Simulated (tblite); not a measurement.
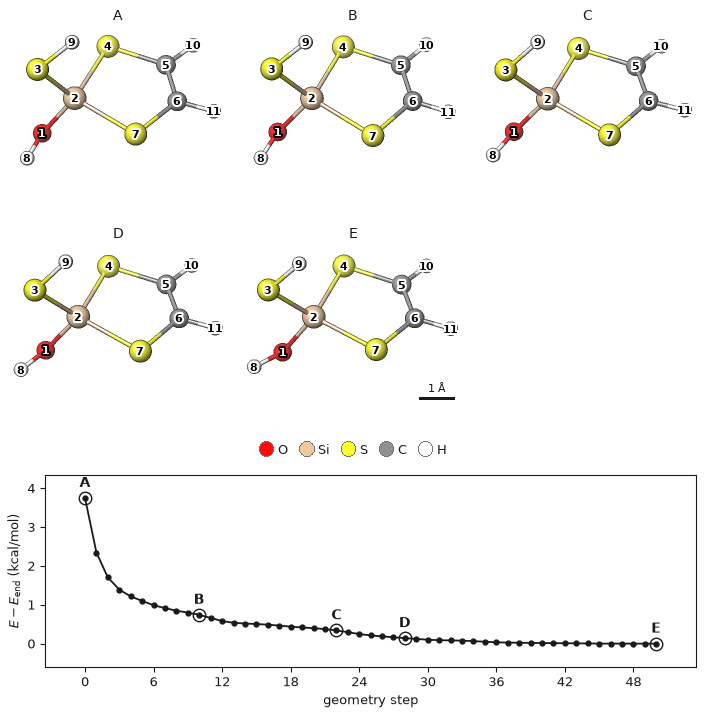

Frames of a relaxation of C2H4OS3Si, marked on the history of the run. Style: ball-and-stick. Shown at a tilt.

Theory: GFN2-xTB geometry optimisation, gas phase (tblite). 

Q: Describe the path.

A: Over 50 geometry steps the energy falls by 3.75 kcal/mol. The largest move after the best rigid fit is that of H8, 0.38 Å. Largest moves by element: H 0.38 Å, S 0.23 Å, O 0.18 Å, Si 0.13 Å, C 0.09 Å. Near-neighbour distances that change, for instance: Si2–S3 2.094 → 2.151 Å, O1–Si2 1.636 → 1.612 Å, Si2–S4 2.124 → 2.145 Å, Si2–S7 2.133 → 2.154 Å. Among the angles between lasting bonds that change: Si2–O1–H8 114.3° → 124.8°, O1–Si2–S3 112.0° → 106.4°, S7–C6–H11 117.6° → 113.7°. Among other motions, torsion angles change about O1–Si2 by about 35°. Cost: 0.67 s on 1 thread of Arm Neoverse N1, on a shared host. From step 0 to 10: O1 moves most (0.08 Å), energy −3.01 kcal/mol. From step 10 to 22: H atoms move most (0.12 Å), energy −0.40 kcal/mol. From step 22 to 28: H8 moves most (0.12 Å), energy −0.20 kcal/mol. From step 28 to 50: H8 moves most (0.10 Å), energy −0.14 kcal/mol.
